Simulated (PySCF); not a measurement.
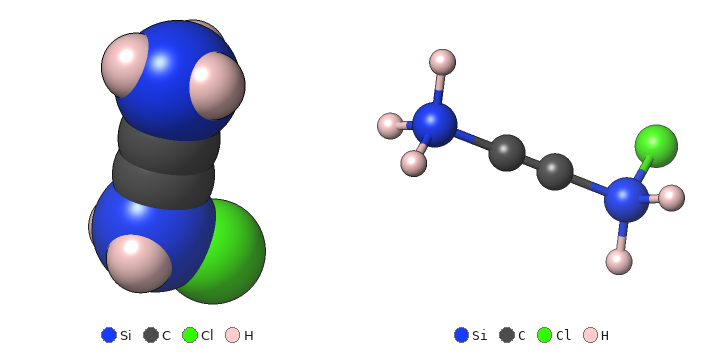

The same structure drawn twice, from different directions.

The geometry was computed by an optimisation with PBE0-D3(BJ)/def2-SVP. No frequency run is at hand to confirm it as a minimum.

Q: What is the molecular formula?

A: C2H5ClSi2, 10 atoms: 2 carbon, 5 hydrogen, 1 chlorine and 2 silicon.

Q: Describe its rings.

A: It has no ring.

Q: How many atoms are distinct by symmetry?

A: 8: 1 Si, 1 C, 1 C, 1 Si, 1 Cl, 2 H, 1 H, 2 H.

Q: Give the symmetry (Schoenflies symbol).

A: Cs.

Q: Name functional groups in it.

A: Among them: alkyne, Si–H bond.

Cost: the PBE0-D3(BJ)/def2-SVP geometry optimisation behind this (10 atoms in its input) took 18 s of wall time on one thread (processor not recorded).
